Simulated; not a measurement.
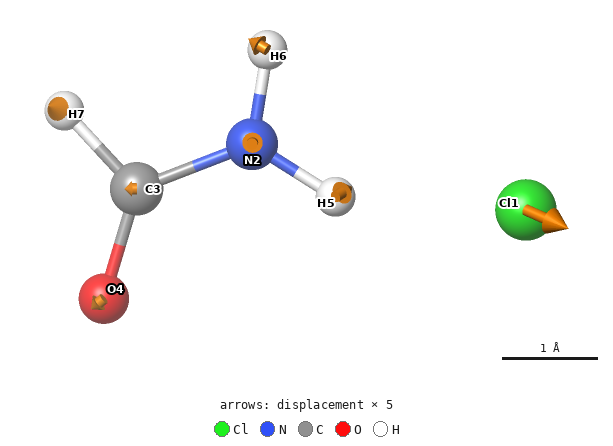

A relaxation of CH3ClNO (charge −1) (coarse preliminary run). The starting structure is drawn; orange arrows show the displacements, 5 times their true length. The two geometries are superimposed by the best rigid fit.

The picture is a ball-and-stick view, seen face on.

Method: RKS PBE-D4/def2-SVPD. Settings: force threshold 0.03 eV/Å; at most 250 steps.

> What happened in the run?

The largest move after the best rigid fit is that of Cl1, 0.12 Å. By element the largest moves are Cl 0.12 Å, H 0.07 Å, N 0.05 Å, O 0.04 Å, C 0.03 Å. Among the contacts that change: Cl1–H5 2.012 → 2.080 Å, C3–O4 1.212 → 1.235 Å, N2–C3 1.324 → 1.345 Å, N2–H5 1.041 → 1.061 Å. Bond angles that change, for instance: C3–N2–H6 120.5° → 118.1°. The energy falls by 1.52 kcal/mol in 5 geometry steps. Largest force component: 1.5 eV/Å at the start, 0.018 eV/Å at the end.

Time and hardware: the run behind this (7 atoms in its input) took 6.5 s (wall time) on 4 threads of Arm Neoverse V1. Command: `dft run in.yaml --threads 4 --pin off --events-out ev --progress --plain --max-ram 9574MiB`. The host was shared, and the program was a development build.
